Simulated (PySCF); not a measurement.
# Excited-state calculation of N$_{2}$

The run: excited-state calculation of N$_{2}$ (nitrogen molecule). Method and program: TDDFT B3LYP/def2-SVPD, vertical, gas phase, core orbitals frozen in the response (PySCF 2.14.0).

The geometry comes from this level: PBE0-D3(BJ)/def2-SVP.

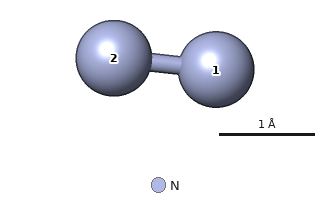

Figure 1. The structure (ball-and-stick view, seen at a tilt; atoms are numbered from 1 in the order of the input). Bond lengths as drawn: N–N 1.10 Å.

**Summary**

| quantity | value |
| --- | --- |
| outcome | converged |
| total energy | −109.444469 hartree |
| HOMO | −11.91 eV |
| LUMO | −0.88 eV |
| dipole moment | 0.00 D |
| mean polarisability | 10.99 a.u. |
| lowest excitation | 9.34 eV |
| hardware | 1 CPU thread, shared host |
| peak memory | 0.38 GiB |

**The input**
```
{"job": {"kind": "uv", "xc": "B3LYP", "basis": "def2-SVPD", "nstates": 6, "ntriplets": 0}, "charge": 0, "multiplicity": 1}
N     -0.540531     0.051645    -0.073865
N      0.546044    -0.049107     0.045568
```

The first line tells a small driver script what to run in PySCF; the rest is the geometry in Å.

Run as:
```bash
OMP_NUM_THREADS=1 python <driver script> task.json out
```

**Output**
```
coarse grid: 2128 points
cycle   1  E = -109.4311799442  dE =  1.303e-01  |g| = 8.113e-02  |ddm| = 1.785e+00
cycle   2  E = -109.4323188902  dE = -1.139e-03  |g| = 4.564e-02  |ddm| = 1.981e-01
cycle   3  E = -109.4328068887  dE = -4.880e-04  |g| = 4.065e-03  |ddm| = 4.525e-02
cycle   4  E = -109.4328111299  dE = -4.241e-06  |g| = 6.778e-04  |ddm| = 8.411e-03
final grid: 21984 points
cycle   5  E = -109.4444688438  dE = -2.106e-06  |g| = 1.055e-03  |ddm| = 6.312e-03
cycle   6  E = -109.4444690048  dE = -1.610e-07  |g| = 7.139e-04  |ddm| = 2.257e-03
cycle   7  E = -109.4444691332  dE = -1.284e-07  |g| = 1.501e-05  |ddm| = 7.297e-04
cycle   8  E = -109.4444691332  dE = -3.939e-11  |g| = 1.467e-06  |ddm| = 2.165e-05
converged SCF energy = -109.4444691332

Static polarisability (au): isotropic 10.987, principal 9.183 9.183 14.595

Singlet excitations
state   eV       nm        f      main configurations
  1   9.3399    132.7   0.00000   H->L+1 0.99
  2   9.3399    132.7   0.00000   H->L 0.99
  3   9.3937    132.0   0.00000   H-1->L 0.38, H-2->L+1 0.38, H-2->L 0.12
  4   9.8127    126.4   0.00000   H-1->L+1 0.50, H-2->L 0.50
  5   9.8128    126.3   0.00000   H-2->L+1 0.50, H-1->L 0.50
  6  13.4933     91.9   0.13769   H-3->L 0.73, H-3->L+1 0.23
```

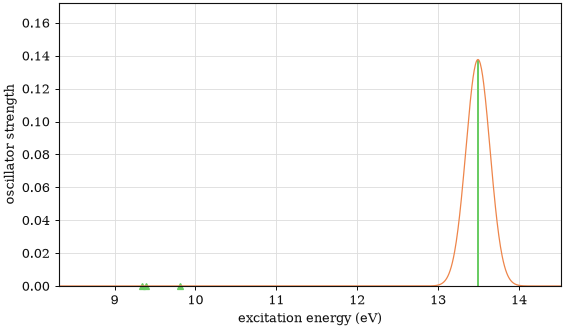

Figure 2. Computed excitations as sticks (degenerate states added up, dark ones marked on the axis), with a Gaussian envelope of 0.35 eV full width at half maximum, scaled to the tallest. Of the 6 states the lowest lies at 9.34 eV (f = 0.000); the strongest line is at 13.49 eV, or 92 nm (f = 0.138).

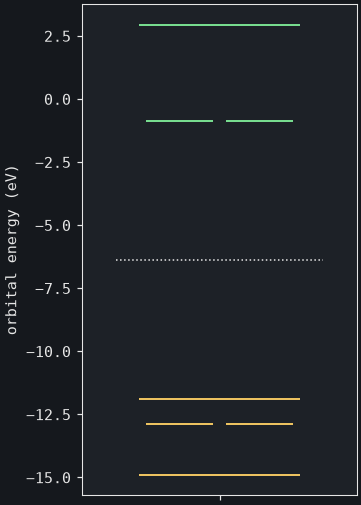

Figure 3. Orbital energies near the frontier; the dotted line parts filled from empty levels, and levels within 0.02 eV of each other stand side by side. Highest filled −11.91 eV, lowest empty −0.88 eV, 11.03 eV apart.

Run time: the TDDFT B3LYP/def2-SVPD run behind this (2 atoms in its input) needed 0.44 s (wall time) on one thread of Arm Neoverse V1. The machine was shared with other jobs.
